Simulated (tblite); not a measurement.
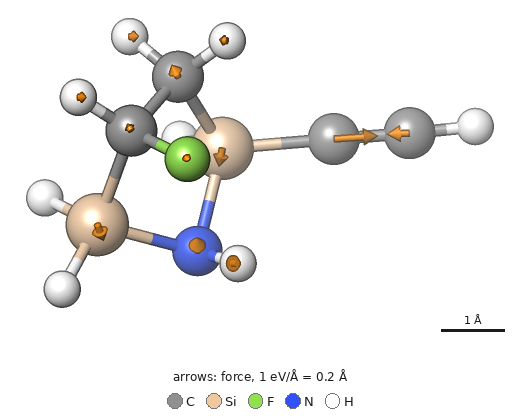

Starting geometry of C₄H₈FNSi₂ with the computed forces as orange arrows. The picture is a ball-and-stick view, seen at a tilt.

Theory: GFN2-xTB geometry optimisation, gas phase in tblite. 

Question: What follows when this structure is relaxed?

Answer: It isn't relaxed: the largest force vector, on a C atom, is 3.63 eV/Å. The final displacements have little in common with the starting forces (cosine between the two patterns 0.21). The largest move after the best rigid fit is that of an H atom, 2.11 Å. By element the largest moves are H 2.11 Å, N 0.73 Å, C 0.67 Å, F 0.53 Å, Si 0.39 Å. Near-neighbour distances that change, for instance: N–Si 1.804 → 1.728 Å, H–N 1.071 → 1.005 Å, C–Si 1.798 → 1.852 Å, C–Si 1.872 → 1.920 Å. Among the angles between lasting bonds that change: Si–N–Si 96.8° → 118.7°, Si–N–H 106.3° → 120.7°, Si–N–H 107.6° → 120.3°. Among other motions, torsion angles change about C–Si by about 35°, C–Si by about 30°. After 136 geometry steps the energy has fallen by 0.942 eV.

The GFN2-xTB geometry optimisation behind this (16 atoms in its input) needed 1.5 s of wall time on one thread of Intel Xeon Platinum 8488C, with a peak memory of 0.18 GiB. The host was shared with other jobs.
